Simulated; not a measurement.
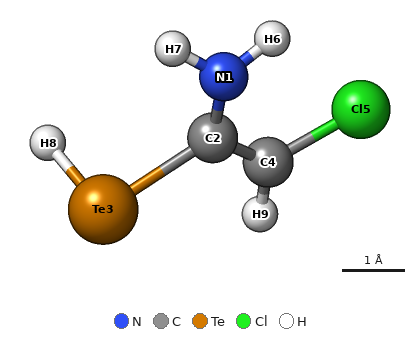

Figure 1. The input geometry (ball-and-stick view, seen at a tilt; atoms are numbered from 1 in the order of the input). Bond lengths as drawn: C–C 1.36 Å, C–Cl 1.76 Å, C–H 1.10 Å, C–N 1.38 Å, C–Te 2.15 Å, H–N 1.02 to 1.03 Å and H–Te 1.69 Å.

C₂H₄ClNTe: geometry relaxation

- system: C₂H₄ClNTe
- method: RKS PBE0-D4/def2-SVP

Figures and captions count atoms from 1; the log counts them from 0 in places.

**What the program printed**
```
The last accepted step is kept in [file] (removed where the run ends without a failure and the disk answers)
Engine: dft, x86_64-unknown-linux-gnu
Functional definition: PBE0
  parameter a = 0.25
  parameter kappa = 0.804
  parameter beta = 0.06672455060314922
  exchange = (1 - a)*pbe_x(kappa = kappa, mu = beta*pi^2/3) + a*exact_x
  correlation = pbe_c(beta = beta)
1269 factors; integrals over basis functions are off by at most 5.0e-4 eV
mean field evaluation 1: about -23424.3612 eV, gradient 4.6e1 eV
mean field evaluation 2: about -23419.5712 eV, gradient 6.3e1 eV
mean field evaluation 4: about -23429.2433 eV, gradient 4.9e0 eV
mean field evaluation 8: about -23429.3488 eV, gradient 5.0e-2 eV
mean field evaluation 16: about -23429.3488 eV, gradient 8.4e-5 eV
mean field -23429.34882573 eV, -861.0126883625 hartree, gradient 8.4e-5 eV, S^2 0.000000; 0 other end points of the search recorded, 0 dependent functions left out
the calculation of the forces begins
reference -23429.34885036 eV, -861.0126892678 hartree; 32, 32 occupied and 74, 74 virtual orbitals, 1269 factors
relax step   1: F+E_penalty+E_count = -23429.57178915 eV  Δ(F+E_penalty+E_count) = +0.000e0 eV  max|allowed force component| = 4.023e-1 eV/Å  Δτ_max = 0.0000 Å  (27 SCF iters, accepted)
these checks for a lower state are left out or cut short: starts, cluster_reference, orbital_swaps, neighbouring_geometries, increment
1269 factors; integrals over basis functions are off by at most 4.7e-4 eV
mean field -23429.36454167 eV, -861.0132659128 hartree, gradient 1.5e-5 eV, S^2 0.000000; 0 other end points of the search recorded, 0 dependent functions left out
[... from here on the field's lines of each further geometry are left out, up to the last ...]
relax step   2: F+E_penalty+E_count = -23429.58926341 eV  Δ(F+E_penalty+E_count) = -1.747e-2 eV  max|allowed force component| = 1.689e-1 eV/Å  Δτ_max = 0.0387 Å  (34 SCF iters, accepted)
relax step   3: F+E_penalty+E_count = -23429.59182261 eV  Δ(F+E_penalty+E_count) = -2.559e-3 eV  max|allowed force component| = 7.678e-2 eV/Å  Δτ_max = 0.0191 Å  (32 SCF iters, accepted)
relax step   4: F+E_penalty+E_count = -23429.59228475 eV  Δ(F+E_penalty+E_count) = -4.621e-4 eV  max|allowed force component| = 4.743e-2 eV/Å  Δτ_max = 0.0126 Å  (33 SCF iters, accepted)
relax step   5: F+E_penalty+E_count = -23429.59262367 eV  Δ(F+E_penalty+E_count) = -3.389e-4 eV  max|allowed force component| = 4.157e-2 eV/Å  Δτ_max = 0.0166 Å  (32 SCF iters, accepted)
relax step   6: F+E_penalty+E_count = -23429.59268189 eV  Δ(F+E_penalty+E_count) = -5.823e-5 eV  max|allowed force component| = 1.166e-2 eV/Å  Δτ_max = 0.0034 Å  (25 SCF iters, accepted)
relax step   7: F+E_penalty+E_count = -23429.59269983 eV  Δ(F+E_penalty+E_count) = -1.793e-5 eV  max|allowed force component| = 1.036e-2 eV/Å  Δτ_max = 0.0054 Å  (26 SCF iters, accepted)
relax step   8: F+E_penalty+E_count = -23429.59271127 eV  Δ(F+E_penalty+E_count) = -1.144e-5 eV  max|allowed force component| = 4.071e-3 eV/Å  Δτ_max = 0.0017 Å  (22 SCF iters, accepted)
relax step   9: F+E_penalty+E_count = -23429.59272178 eV  Δ(F+E_penalty+E_count) = -1.050e-5 eV  max|allowed force component| = 5.462e-3 eV/Å  Δτ_max = 0.0058 Å  (25 SCF iters, accepted)
relax step  10: F+E_penalty+E_count = -23429.59273743 eV  Δ(F+E_penalty+E_count) = -1.565e-5 eV  max|allowed force component| = 1.293e-2 eV/Å  Δτ_max = 0.0087 Å  (25 SCF iters, accepted)
relax step  11: F+E_penalty+E_count = -23429.59275668 eV  Δ(F+E_penalty+E_count) = -1.925e-5 eV  max|allowed force component| = 8.241e-3 eV/Å  Δτ_max = 0.0110 Å  (26 SCF iters, accepted)
relax step  12: F+E_penalty+E_count = -23429.59276421 eV  Δ(F+E_penalty+E_count) = -7.535e-6 eV  max|allowed force component| = 4.076e-3 eV/Å  Δτ_max = 0.0037 Å  (25 SCF iters, accepted)
relax step  13: F+E_penalty+E_count = -23429.59276783 eV  Δ(F+E_penalty+E_count) = -3.616e-6 eV  max|allowed force component| = 3.389e-3 eV/Å  Δτ_max = 0.0037 Å  (24 SCF iters, accepted)
the calculation of the forces begins
reference -23429.36816228 eV, -861.0133989677 hartree; 32, 32 occupied and 74, 74 virtual orbitals, 1269 factors
relax step  14: F+E_penalty+E_count = -23429.59276870 eV  Δ(F+E_penalty+E_count) = -8.701e-7 eV  max|allowed force component| = 2.691e-3 eV/Å  Δτ_max = 0.0011 Å  (21 SCF iters, accepted)
1269 factors; integrals over basis functions are off by at most 4.6e-4 eV
mean field evaluation 96: about -23429.3681 eV, gradient 5.9e-5 eV
```

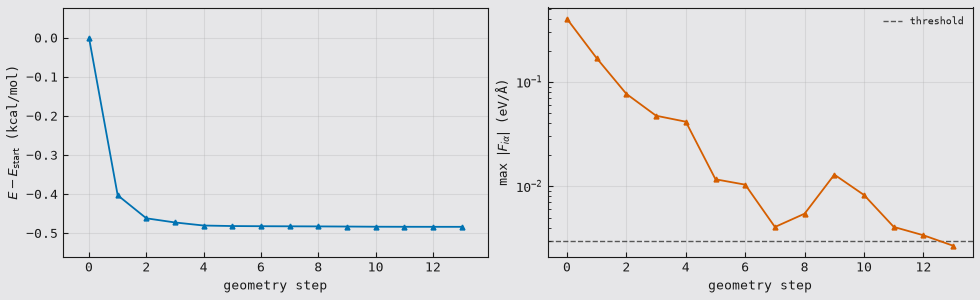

Figure 2. Progress of the relaxation, step by step (the first geometry is step 0 here and step 1 in the log).

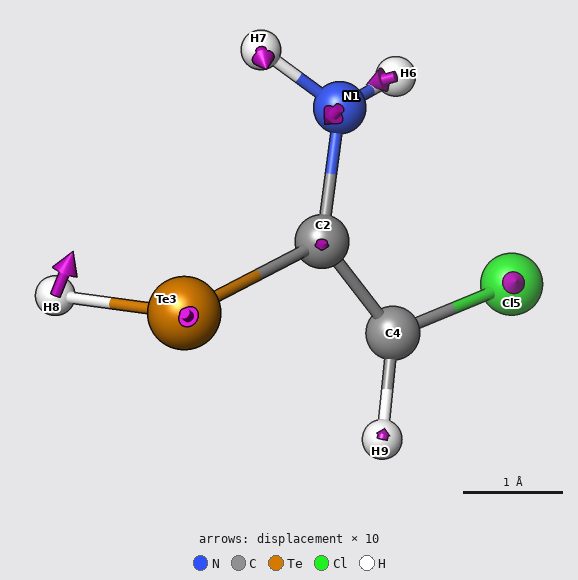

Figure 3. The starting structure with the displacements as pink arrows, magnified 10 times (ball-and-stick view, seen at a tilt). The two geometries are laid on each other by the best rigid fit. Over 13 geometry steps the energy falls by 0.48 kcal/mol. Largest force component: 0.4 eV/Å at the start, 0.0027 eV/Å at the end. The largest move after the best rigid fit is that of H8, 0.051 Å. By element the largest moves are H 0.051 Å, N 0.030 Å, Cl 0.029 Å, Te 0.027 Å, C 0.011 Å. Among the contacts that change: C2–Te3 2.148 → 2.129 Å, Te3–H8 1.688 → 1.670 Å, C4–Cl5 1.756 → 1.740 Å, C2–C4 1.358 → 1.346 Å. (Atoms are counted from 1 in the order of the input.)

```
mean field -23429.36813781 eV, -861.0133980685 hartree, gradient 5.9e-5 eV, S^2 0.000000; 1 other end points of the search recorded, 0 dependent functions left out
the calculation of the forces begins
reference -23429.36816228 eV, -861.0133989677 hartree; 32, 32 occupied and 74, 74 virtual orbitals, 1269 factors
Total energy: -23429.59279317 eV, -861.0216540006 hartree
Atom 0 at     0.641304     1.060839     0.493967 Å, force     0.000490    -0.002691     0.000484 eV/Å
Atom 1 at     0.199955    -0.127835    -0.019495 Å, force     0.001739     0.002233     0.001497 eV/Å
Atom 2 at     0.529899    -1.876904     1.148461 Å, force     0.000134     0.000099    -0.000126 eV/Å
Atom 3 at    -0.317168    -0.307208    -1.249233 Å, force    -0.000870    -0.001180    -0.001454 eV/Å
Atom 4 at    -0.562521     1.054098    -2.305284 Å, force     0.000151    -0.000127     0.000249 eV/Å
Atom 5 at     0.345513     1.892462    -0.008350 Å, force    -0.000545     0.000720    -0.000286 eV/Å
Atom 6 at     0.692074     1.149929     1.498909 Å, force    -0.000623     0.000374    -0.000396 eV/Å
Atom 7 at    -0.829843    -1.620698     2.082719 Å, force    -0.000141     0.000014     0.000170 eV/Å
Atom 8 at    -0.610712    -1.270884    -1.658795 Å, force    -0.000335     0.000557    -0.000137 eV/Å
Dipole moment:    -0.040329     0.078847     0.403961 e Å
```

**Trajectory as extended XYZ (Å, eV, eV/Å), 14 frames, from step=1 to step=14**
```
9
Properties=species:S:1:pos:R:3:forces:R:3 step=1 energy=-23429.57179
N     0.6693    1.0715    0.4942   -0.2562   0.0186  -0.0123
C     0.2081   -0.1226   -0.0134   -0.1092  -0.0084  -0.3766
Te    0.5471   -1.8844    1.1685   -0.2955   0.2781   0.0010
C    -0.3234   -0.3102   -1.2493    0.1769   0.1589   0.4007
Cl   -0.5892    1.0633   -2.3103    0.0644  -0.2832   0.2251
H     0.3721    1.9037   -0.0265    0.1115  -0.3329   0.2178
H     0.6794    1.1747    1.5088   -0.0156  -0.0514  -0.4023
H    -0.8605   -1.6600    2.0730    0.2511  -0.0364  -0.1661
H    -0.6145   -1.2821   -1.6621    0.0726   0.2567   0.1127
9
Properties=species:S:1:pos:R:3:forces:R:3 step=2 energy=-23429.58926
N     0.6642    1.0644    0.4921   -0.0864   0.0412  -0.0151
C     0.2068   -0.1260   -0.0110   -0.0315   0.0897  -0.1155
Te    0.5402   -1.8659    1.1579    0.1689  -0.1159  -0.0337
C    -0.3247   -0.3109   -1.2351    0.0304   0.1401  -0.0445
Cl   -0.5728    1.0555   -2.2982    0.0105  -0.1506   0.1081
H     0.3615    1.8901   -0.0218    0.0412  -0.0744   0.0585
H     0.6763    1.1657    1.4999    0.0122  -0.0108  -0.0914
H    -0.8436   -1.6425    2.0429   -0.1618   0.0190   0.1137
H    -0.6195   -1.2765   -1.6438    0.0164   0.0616   0.0200
9
Properties=species:S:1:pos:R:3:forces:R:3 step=3 energy=-23429.59182
N     0.6639    1.0648    0.4883   -0.0408  -0.0100  -0.0018
C     0.2112   -0.1255   -0.0160   -0.0012   0.0170   0.0197
Te    0.5364   -1.8681    1.1626    0.0519  -0.0383  -0.0058
C    -0.3155   -0.3085   -1.2404   -0.0400   0.0768  -0.0573
Cl   -0.5854    1.0574   -2.2915    0.0269  -0.0736   0.0391
H     0.3614    1.8895   -0.0229    0.0120   0.0026   0.0051
H     0.6797    1.1641    1.4941    0.0138   0.0016  -0.0028
H    -0.8532   -1.6479    2.0585   -0.0252   0.0217  -0.0004
H    -0.6100   -1.2720   -1.6498    0.0027   0.0022   0.0043
9
Properties=species:S:1:pos:R:3:forces:R:3 step=4 energy=-23429.59228
N     0.6599    1.0651    0.4892   -0.0222  -0.0224   0.0005
C     0.2079   -0.1252   -0.0148    0.0139  -0.0140   0.0270
Te    0.5429   -1.8711    1.1606   -0.0474   0.0333   0.0084
C    -0.3222   -0.3075   -1.2378    0.0120   0.0274  -0.0452
Cl   -0.5746    1.0527   -2.2958   -0.0071  -0.0139   0.0122
H     0.3556    1.8907   -0.0186    0.0066   0.0128  -0.0049
H     0.6848    1.1625    1.4947    0.0116   0.0019   0.0096
H    -0.8518   -1.6422    2.0532    0.0356  -0.0122  -0.0137
H    -0.6141   -1.2712   -1.6477   -0.0031  -0.0128   0.0061
9
Properties=species:S:1:pos:R:3:forces:R:3 step=5 energy=-23429.59262
N     0.6501    1.0656    0.4913    0.0026  -0.0107   0.0416
C     0.2060   -0.1249   -0.0172    0.0107   0.0258   0.0136
Te    0.5379   -1.8687    1.1588    0.0002  -0.0015  -0.0025
C    -0.3169   -0.3080   -1.2434   -0.0210  -0.0157  -0.0179
Cl   -0.5754    1.0489   -2.3020    0.0051   0.0022   0.0071
H     0.3500    1.8962   -0.0099   -0.0027   0.0010  -0.0124
H     0.7002    1.1566    1.4969   -0.0016  -0.0038  -0.0309
H    -0.8507   -1.6383    2.0560    0.0000   0.0002   0.0042
H    -0.6124   -1.2735   -1.6475    0.0068   0.0024  -0.0028
9
Properties=species:S:1:pos:R:3:forces:R:3 step=6 energy=-23429.59268
N     0.6511    1.0651    0.4910   -0.0063  -0.0039   0.0117
C     0.2054   -0.1250   -0.0167    0.0052   0.0111   0.0060
Te    0.5376   -1.8688    1.1593    0.0025  -0.0030  -0.0031
C    -0.3188   -0.3079   -1.2427   -0.0029  -0.0057  -0.0076
Cl   -0.5761    1.0504   -2.2998    0.0018   0.0010   0.0015
H     0.3521    1.8951   -0.0124    0.0013  -0.0023  -0.0049
H     0.6978    1.1575    1.4962    0.0002  -0.0006  -0.0070
H    -0.8505   -1.6391    2.0575   -0.0007   0.0015   0.0025
H    -0.6102   -1.2735   -1.6494   -0.0010   0.0017   0.0010
9
Properties=species:S:1:pos:R:3:forces:R:3 step=7 energy=-23429.59270
N     0.6490    1.0646    0.4920    0.0011  -0.0037   0.0104
C     0.2038   -0.1252   -0.0163    0.0067   0.0100   0.0041
Te    0.5377   -1.8700    1.1579   -0.0010  -0.0003  -0.0022
C    -0.3190   -0.3078   -1.2430   -0.0049  -0.0056  -0.0049
Cl   -0.5754    1.0511   -2.2995    0.0014   0.0013  -0.0002
H     0.3569    1.8948   -0.0147   -0.0045  -0.0012  -0.0050
H     0.6940    1.1588    1.4970    0.0006  -0.0028  -0.0052
H    -0.8479   -1.6394    2.0597   -0.0005   0.0005   0.0027
H    -0.6106   -1.2731   -1.6501    0.0011   0.0018   0.0002
9
Properties=species:S:1:pos:R:3:forces:R:3 step=8 energy=-23429.59271
N     0.6486    1.0644    0.4920    0.0015   0.0018   0.0036
C     0.2040   -0.1253   -0.0166   -0.0007   0.0029   0.0021
Te    0.5373   -1.8700    1.1578    0.0001  -0.0023  -0.0024
C    -0.3191   -0.3077   -1.2433    0.0006  -0.0041  -0.0006
Cl   -0.5743    1.0514   -2.2999    0.0002   0.0015  -0.0009
H     0.3553    1.8946   -0.0144   -0.0022  -0.0011  -0.0020
H     0.6948    1.1581    1.4968    0.0004  -0.0013  -0.0011
H    -0.8473   -1.6388    2.0611   -0.0002   0.0017   0.0015
H    -0.6106   -1.2729   -1.6506    0.0003   0.0010  -0.0001
9
Properties=species:S:1:pos:R:3:forces:R:3 step=9 energy=-23429.59272
N     0.6482    1.0639    0.4925   -0.0053  -0.0029  -0.0055
C     0.2035   -0.1255   -0.0171    0.0013   0.0009   0.0004
Te    0.5352   -1.8714    1.1560    0.0039  -0.0023  -0.0025
C    -0.3186   -0.3075   -1.2443    0.0005  -0.0017   0.0017
Cl   -0.5740    1.0519   -2.3007    0.0034   0.0003   0.0015
H     0.3540    1.8939   -0.0137    0.0003   0.0007   0.0022
H     0.6942    1.1568    1.4974   -0.0007   0.0004  -0.0004
H    -0.8448   -1.6357    2.0652   -0.0014   0.0026   0.0005
H    -0.6091   -1.2727   -1.6525   -0.0019   0.0019   0.0020
9
Properties=species:S:1:pos:R:3:forces:R:3 step=10 energy=-23429.59274
N     0.6459    1.0627    0.4932   -0.0038   0.0030  -0.0129
C     0.2030   -0.1264   -0.0178   -0.0035  -0.0065  -0.0068
Te    0.5341   -1.8731    1.1539   -0.0003   0.0009  -0.0019
C    -0.3184   -0.3075   -1.2456    0.0080  -0.0004   0.0075
Cl   -0.5709    1.0526   -2.3016    0.0007   0.0007   0.0007
H     0.3499    1.8929   -0.0117    0.0031   0.0003   0.0068
H     0.6948    1.1540    1.4980   -0.0014   0.0023   0.0029
H    -0.8407   -1.6289    2.0689   -0.0002  -0.0017   0.0029
H    -0.6092   -1.2724   -1.6544   -0.0025   0.0015   0.0009
9
Properties=species:S:1:pos:R:3:forces:R:3 step=11 energy=-23429.59276
N     0.6425    1.0618    0.4939    0.0027   0.0039  -0.0061
C     0.2015   -0.1271   -0.0190   -0.0082  -0.0053  -0.0016
Te    0.5317   -1.8750    1.1508    0.0000  -0.0014  -0.0005
C    -0.3175   -0.3072   -1.2479    0.0045  -0.0028   0.0061
Cl   -0.5657    1.0535   -2.3042    0.0003   0.0003   0.0010
H     0.3473    1.8927   -0.0101    0.0015   0.0015   0.0062
H     0.6939    1.1516    1.4987   -0.0018   0.0017  -0.0027
H    -0.8346   -1.6250    2.0773    0.0011   0.0009  -0.0008
H    -0.6105   -1.2714   -1.6566    0.0000   0.0012  -0.0015
9
Properties=species:S:1:pos:R:3:forces:R:3 step=12 energy=-23429.59276
N     0.6418    1.0614    0.4940    0.0020  -0.0007  -0.0012
C     0.2007   -0.1274   -0.0192   -0.0021  -0.0005   0.0007
Te    0.5309   -1.8759    1.1497   -0.0007   0.0001   0.0000
C    -0.3173   -0.3072   -1.2485    0.0005  -0.0031   0.0017
Cl   -0.5644    1.0537   -2.3048    0.0006  -0.0001   0.0012
H     0.3466    1.8926   -0.0094    0.0002   0.0017   0.0034
H     0.6932    1.1509    1.4989   -0.0017   0.0010  -0.0041
H    -0.8325   -1.6232    2.0796    0.0011   0.0002  -0.0006
H    -0.6106   -1.2712   -1.6575    0.0001   0.0013  -0.0012
9
Properties=species:S:1:pos:R:3:forces:R:3 step=13 energy=-23429.59277
N     0.6413    1.0610    0.4940    0.0009  -0.0034   0.0012
C     0.2000   -0.1277   -0.0194    0.0024   0.0026   0.0018
Te    0.5301   -1.8767    1.1487   -0.0006   0.0006   0.0001
C    -0.3172   -0.3072   -1.2491   -0.0016  -0.0022  -0.0014
Cl   -0.5630    1.0540   -2.3052    0.0004  -0.0002   0.0007
H     0.3458    1.8925   -0.0086   -0.0006   0.0013   0.0005
H     0.6924    1.1502    1.4990   -0.0011   0.0005  -0.0024
H    -0.8304   -1.6213    2.0820    0.0004  -0.0002   0.0000
H    -0.6106   -1.2710   -1.6584   -0.0002   0.0010  -0.0005
9
Properties=species:S:1:pos:R:3:forces:R:3 step=14 energy=-23429.59277
N     0.6413    1.0608    0.4940    0.0005  -0.0027   0.0005
C     0.2000   -0.1278   -0.0195    0.0017   0.0022   0.0015
Te    0.5299   -1.8769    1.1485    0.0001   0.0001  -0.0001
C    -0.3172   -0.3072   -1.2492   -0.0009  -0.0012  -0.0015
Cl   -0.5625    1.0541   -2.3053    0.0002  -0.0001   0.0002
H     0.3455    1.8925   -0.0083   -0.0005   0.0007  -0.0003
H     0.6921    1.1499    1.4989   -0.0006   0.0004  -0.0004
H    -0.8298   -1.6207    2.0827   -0.0001   0.0000   0.0002
H    -0.6107   -1.2709   -1.6588   -0.0003   0.0006  -0.0001
```

The run was set up as follows.

**Input**
```yaml
crystal:
  periodic: [false, false, false]
  atoms:
    - { symbol: "N", position_ang: [0.669304, 1.07145, 0.494226] }
    - { symbol: C, position_ang: [0.208146, -0.122644, -0.013362] }
    - { symbol: Te, position_ang: [0.547093, -1.884421, 1.168457] }
    - { symbol: C, position_ang: [-0.323432, -0.310183, -1.249292] }
    - { symbol: Cl, position_ang: [-0.58917, 1.063277, -2.310326] }
    - { symbol: H, position_ang: [0.372106, 1.903735, -0.026479] }
    - { symbol: H, position_ang: [0.679434, 1.174671, 1.508777] }
    - { symbol: H, position_ang: [-0.860504, -1.659972, 2.072971] }
    - { symbol: H, position_ang: [-0.614476, -1.282113, -1.662072] }
basis:
  gaussian: { orbitals: def2-SVP }
hamiltonian:
  xc: pbe0
  dispersion: d4
output:
  forces: true
relax:
  f_tol: 0.003
  max_steps: 120
```

Command:
```bash
dft run input.yaml --threads 1 --pin off --max-ram 2560MiB --backend cpu --events-out ev --progress --plain --runs-dir out
```

**Summary**

| quantity | value |
| --- | --- |
| outcome | converged |
| total energy | −23429.5928 eV |
| mean-field energy | −23429.3682 eV |
| largest force (length of the vector) at the end | 0.003 eV/Å |
| hardware | 1 thread of Intel Xeon (Sapphire Rapids), 64 GiB of memory available, shared host |
| wall time | 76 s |
| peak memory | 0.3 GiB |
